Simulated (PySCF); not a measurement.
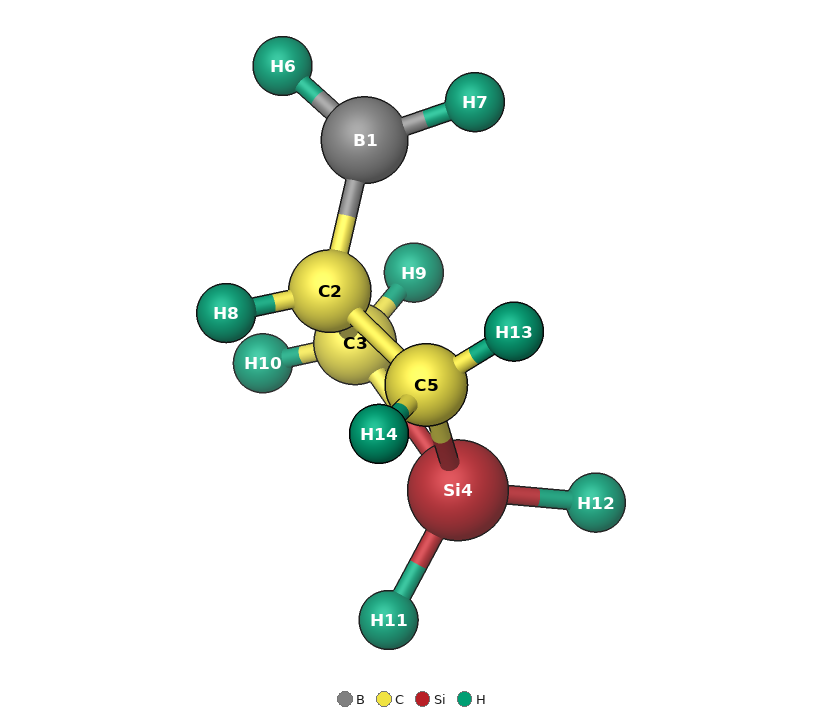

The computed structure is the end point of a GFN2-xTB optimisation. No frequency run is at hand to confirm it as a minimum. Properties computed with delta-SCF UKS SCAN, pcX-2 on the ionised atom, pcseg-1 elsewhere, spin-free X2C (PySCF 2.14.0).

Give the core-electron binding energies (to vacuum; p and d levels without spin–orbit splitting) of B1 1s, C2 1s, C3 1s, Si4 1s, Si4 2p.

```
atom  level  binding energy (eV)
  B1     1s                195.3
  C2     1s                290.0
  C3     1s                290.0
 Si4     1s               1846.2
 Si4     2p                106.7
```

The geometry is semi-empirical. Around B, Si such bond lengths and angles can be off by a tenth of an ångström or more and by several degrees, and values that hang on the shape move with them.

Timing: a run of the PySCF calculation behind this (14 atoms in its input) needed 79 s of wall time on one thread of Arm Neoverse N1, with a peak memory of 0.45 GiB. The host was shared with other jobs.
